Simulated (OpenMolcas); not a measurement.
**AgOH (SMILES [OH][Ag]) at HF/LANL2DZ (core potential)**

Aim: the adiabatic singlet–triplet gap of AgOH at HF/LANL2DZ (core potential), from 2 runs. 

The results are computed with OpenMolcas 26.06.

6 further runs of the same task are left out: 6 set aside as unsound or not needed.

## (1) The molecule

AgOH has 3 atoms, charge 0, and is taken as a singlet. SMILES: `[OH][Ag]`. All atoms were displaced at random from a relaxed shape. The run starts from this shape.

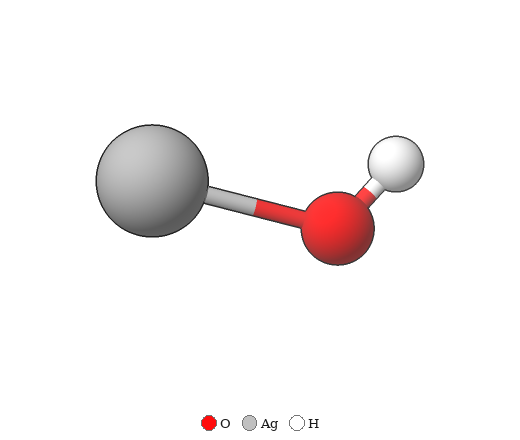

Viewed from a chosen angle; oxygen red, silver light grey, hydrogen white.

## (2) A structure relaxation at HF/LANL2DZ (core potential)

The input, mol.input:

```
* AgHO Hartree-Fock

&GATEWAY
  BasisSet
  O.LANL2DZ....
  O1 -0.413085 -0.322877 -0.376281 angstrom
  End of Basis
  BasisSet
  Ag.LANL2DZ....
  Ag2 1.315334 -0.126839 0.682026 angstrom
  End of Basis
  BasisSet
  H.LANL2DZ....
  H3 -1.046567 0.348805 -0.315513 angstrom
  End of Basis
>>> EXPORT MOLCAS_MAXITER=50
>>> Do While

&SEWARD

&SCF
  PrOrbitals = 1 1

&SLAPAF
>>> EndDo
```

Run with:

```
export MOLCAS_MEM=1860
pymolcas mol.input > mol.log
```

Log:

```text
--- Start Module: gateway ---
[...]
--- Stop Module: gateway /rc=_RC_ALL_IS_WELL_ ---
[...]
      Basis functions           33
[...]
       Convergence after  12 Iterations
[...]
::    Total SCF energy                               -220.2963232029
[...]
 *              Molecular gradients               *
 **************************************************
  Irreducible representation: a
 ------------------------------------------------------------------------------------------
                              X                       Y                       Z
 ------------------------------------------------------------------------------------------
  O1               -1.72745838832071E-02    2.30412732734342E-02    4.50816866733206E-03
  AG2              -1.13337953391941E-02    1.01539472302781E-03   -5.55130534132875E-03
  H3                2.86083792224141E-02   -2.40566679964624E-02    1.04313667400555E-03
 ------------------------------------------------------------------------------------------
[...]
--- Start Module: slapaf ---
[...]
 Geometry is converged in   9 iterations to a Minimum Structure
*****************************************************************************************************************
*****************************************************************************************************************
++ Geometry section
********************************************************************************
  Geometrical information of the final structure
********************************************************************************
  NOTE: on convergence the final predicted structure will be printed here.
  This is not identical to the structure printed in the head of the output.
 *********************************************************
[...]
--- Stop Module: slapaf /rc=_RC_INVOKED_OTHER_MODULE_ ---
--- Start Module: last_energy ---
[...]
       Convergence after   2 Iterations
[...]
::    Total SCF energy                               -220.2984323382
[...]
      Total spin, S                                     0.0000000000
[...]
      Total electronic charge=   28.000000
      Total            charge=   -0.000000
[...]
      Dipole Moment (debye):
      Origin of the operator (angstrom)=    1.1297   -0.1676    0.5565
                   X=  4.9412E+00               Y=  1.4401E+00               Z=  3.5562E+00           Total=  6.2559E+00
      Quadrupole Moment (debye*angstrom):
[...]
--- Stop Module: last_energy /rc=_RC_ALL_IS_WELL_ ---
[...]
```

It took 13 s on 1 thread of Arm Neoverse V2, shared host; peak memory 0.38 GiB.

Step by step:

```csv
step,energy from the first frame kept (eV),largest force (eV/Å)
0,0.0000,1.9228
1,-0.0401,0.4327
2,-0.0468,0.2395
3,-0.0490,0.2638
4,-0.0544,0.2026
5,-0.0568,0.1139
6,-0.0573,0.0318
7,-0.0574,0.0047
8,-0.0574,0.0001
```

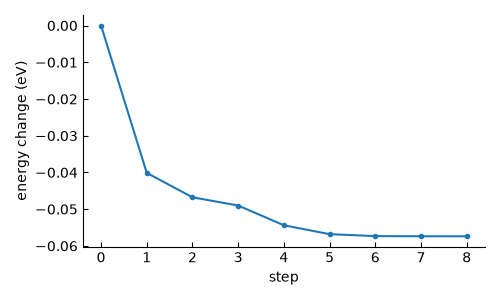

Energy along the run.

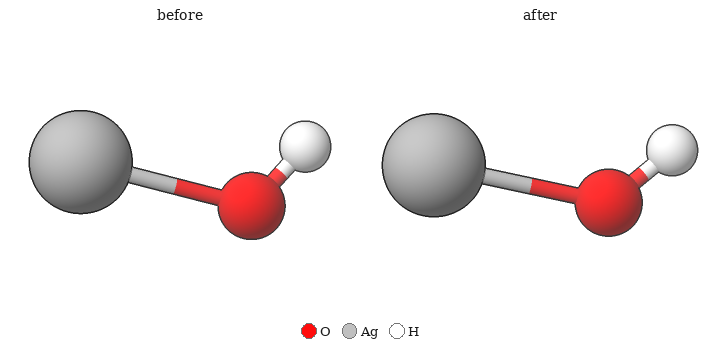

Before and after, at one scale.

After the run. Bond lengths: O1–Ag2 2.065 Å, O1–H3 0.953 Å. Angles: Ag2–O1–H3 129.0°.

## (3) The triplet

The input, mol.input:

```
&GATEWAY
 BasisSet
 O.LANL2DZ....
 O1 -0.413085 -0.322877 -0.376281 angstrom
 End of Basis
 BasisSet
 Ag.LANL2DZ....
 Ag2 1.315334 -0.126839 0.682026 angstrom
 End of Basis
 BasisSet
 H.LANL2DZ....
 H3 -1.046567 0.348805 -0.315513 angstrom
 End of Basis
>>> EXPORT MOLCAS_MAXITER=50
>>> Do While

&SEWARD

&SCF
 UHF
 Spin=3
 PrOrbitals=1 1

&SLAPAF
>>> EndDo
```

Run with:

```
export MOLCAS_MEM=1860
pymolcas mol.input > mol.log
```

Log:

```text
--- Start Module: gateway ---
[...]
--- Stop Module: gateway /rc=_RC_ALL_IS_WELL_ ---
[...]
      Basis functions           33
[...]
       Convergence after  18 Iterations
[...]
::    Total SCF energy                               -220.2416827000
[...]
 *              Molecular gradients               *
 **************************************************
  Irreducible representation: a
 ------------------------------------------------------------------------------------------
                              X                       Y                       Z
 ------------------------------------------------------------------------------------------
  O1                2.56541623187108E-02    4.10583267493951E-02    3.87268883106389E-02
  AG2              -6.67579664997993E-02   -4.86430336203270E-03   -3.92420954333801E-02
  H3                4.11038041811023E-02   -3.61940233873659E-02    5.15207122737851E-04
 ------------------------------------------------------------------------------------------
[...]
--- Start Module: slapaf ---
[...]
 Geometry is converged in  24 iterations to a Minimum Structure
*****************************************************************************************************************
*****************************************************************************************************************
++ Geometry section
********************************************************************************
  Geometrical information of the final structure
********************************************************************************
  NOTE: on convergence the final predicted structure will be printed here.
  This is not identical to the structure printed in the head of the output.
 *********************************************************
[...]
--- Stop Module: slapaf /rc=_RC_INVOKED_OTHER_MODULE_ ---
--- Start Module: last_energy ---
[...]
       Convergence after   5 Iterations
[...]
::    Total SCF energy                               -220.2784922031
[...]
      Total spin, S                                     1.0019493624
[...]
      Total electronic charge=   28.000000
      Total            charge=   -0.000000
[...]
      Dipole Moment (debye):
      Origin of the operator (angstrom)=    1.9115   -0.2360    0.9404
                   X= -2.7831E+00               Y=  8.1390E-01               Z= -1.0225E+00           Total=  3.0747E+00
      Quadrupole Moment (debye*angstrom):
[...]
--- Stop Module: last_energy /rc=_RC_ALL_IS_WELL_ ---
[...]
```

Wall time 34 s (1 thread of Arm Neoverse V2, shared host); peak memory 0.38 GiB.

Steps, from the record of the run:

```csv
step,energy from the first frame kept (eV),largest force (eV/Å)
0,0.0000,3.9898
1,-0.4897,2.2024
2,-0.7495,1.1203
3,-0.8740,0.5770
4,-0.9370,0.2943
5,-0.9684,0.1509
6,-0.9843,0.0779
7,-0.9927,0.0406
8,-0.9973,0.0209
9,-0.9996,0.0098
10,-1.0005,0.0062
11,-1.0009,0.0066
12,-1.0009,0.0062
13,-1.0009,0.0062
14,-1.0009,0.0057
15,-1.0013,0.0035
16,-1.0015,0.0019
17,-1.0016,0.0008
18,-1.0016,0.0005
19,-1.0016,0.0002
20,-1.0016,0.0002
21,-1.0016,0.0003
22,-1.0016,0.0003
23,-1.0016,0.0003
```

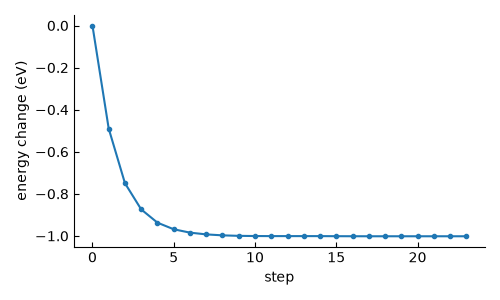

Energy along the run.

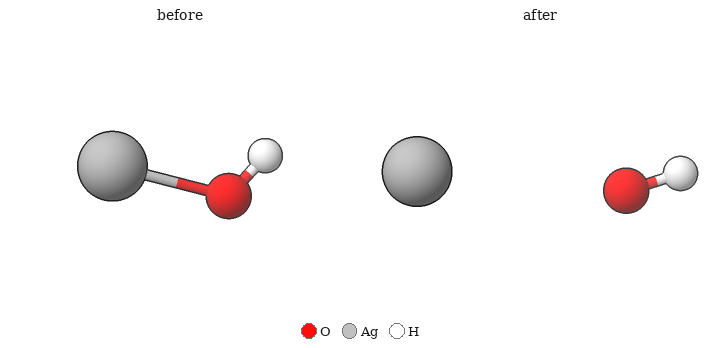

Before and after, at one scale.

After the run. Bond lengths: O1–H3 0.970 Å.

## (4) Outcome

Level: HF/LANL2DZ (core potential).

```
                                                              quantity          value
                                      singlet: total energy at the end  -220.29843 Eh
                                                singlet: dipole moment         6.26 D
                                                  singlet: HOMO energy       -9.46 eV
                                                  singlet: LUMO energy       -0.22 eV
                                                singlet: HOMO–LUMO gap        9.24 eV
                                      triplet: total energy at the end  -220.27849 Eh
                                                triplet: dipole moment         3.07 D
                           triplet: HOMO energy (highest over α and β)       -5.99 eV
                            triplet: LUMO energy (lowest over α and β)        1.03 eV
                                                         triplet: ⟨S²⟩          2.006
adiabatic energy of the triplet above the singlet (no zero-point term)       0.543 eV
```

What this shows: The adiabatic energy of the triplet above the singlet (no zero-point term) is 0.54 eV (52.4 kJ/mol). The second species lost a bond as it relaxed, so this leads to another structure. The optimisation (singlet) took 8 steps and changed the energy by -0.057 eV. The optimisation (triplet) took 23 steps and changed the energy by -1.002 eV. Bonds broke or formed on the way. Mulliken charges (triplet) run from -0.38 on O1 to +0.39 on H3.
